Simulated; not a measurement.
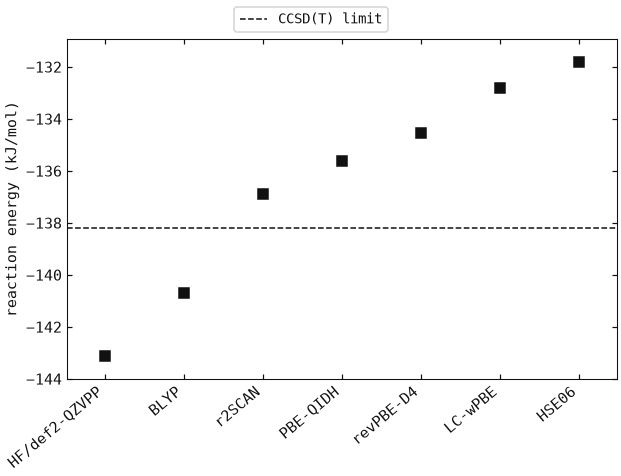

Electronic reaction energy of CH₇BSi (CB[SiH3]) + CH₆OSi (C[SiH2]O) → CH₉BOSi₂ (C[SiH2]OB[SiH3]) + CH₄ (C) (SMILES in brackets) at several levels (functionals in def2-TZVPP unless a basis is named), isolated molecules at PBE0-D4 triple-zeta geometries, minima by their frequencies, no zero-point or thermal terms. The line is frozen-core CCSD(T) at the basis limit (MP2 extrapolated from triple and quadruple zeta, plus CCSD(T) less MP2 in a smaller set). PBE-QIDH holds a correlation term that converges slowly with the basis, so part of the distance to the limit is basis error. No dispersion term is added to BLYP, r2SCAN, PBE-QIDH, LC-wPBE and HSE06.

Which level comes closest to the line (CCSD(T) limit), and which misses most?

Answer. Closest r2SCAN (−136.9 kJ/mol), against −138.2 kJ/mol; farthest HSE06 (−131.8 kJ/mol).

What do zero-point energy and temperature add?

Answer. Zero-point change 2.2 kJ/mol; at 298.15 K and 1 bar the CCSD(T) limit plus thermal terms gives an enthalpy of reaction of −134.4 and a free energy of −125.6 kJ/mol (harmonic PBE0-D4 modes, ideal gas).

Note: one conformer of each flexible molecule.
